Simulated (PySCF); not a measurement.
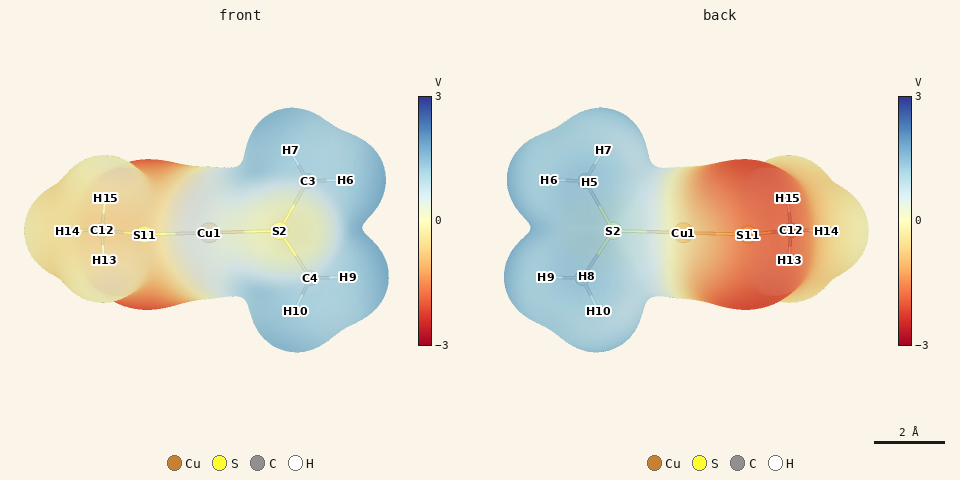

Figure. C₃H₉CuS₂. The electrostatic potential painted on the density surface at 0.002 e/bohr³, seen from the front and from behind; red is negative and blue positive.

Geometry: PBE0-D3(BJ)/def2-SVP.

These are results of wB97X-D/def2-SVPD, SCF density, gas phase in PySCF, not measurements.

```xyz
15

Cu   -0.1502    0.1518   -0.7007
S    -0.0884    0.0590    1.5153
C     1.6525   -0.2517    1.8944
C    -0.8066   -1.5578    1.8934
H     2.0438   -1.0843    1.2946
H     1.7659   -0.4601    2.9678
H     2.2016    0.6651    1.6421
H    -0.3402   -2.3468    1.2886
H    -0.6924   -1.7731    2.9654
H    -1.8743   -1.4963    1.6460
S    -0.1256    0.0845   -2.8411
C    -0.7979    1.7238   -3.2898
H    -1.8279    1.8674   -2.9295
H    -0.8172    1.7929   -4.3883
H    -0.1758    2.5494   -2.9138
```

Q: Which sites attract a positive test charge, and which a negative one?

A: A positive charge is drawn to the negative regions and a negative charge to the positive ones. The most negative region (about −2.1 V) lies over S11, the most positive (about +1.6 V) over H6 and H9.

Q: What dipole moment does the calculation give?

A: Its dipole moment is 7.55 D.

Time and hardware: the TDDFT wB97X-D/def2-SVPD run behind this (15 atoms in its input) took 79 s of wall time on one thread of Arm Neoverse V1, with a peak memory of 1.1 GiB. The host was shared with other jobs, which can slow a run.
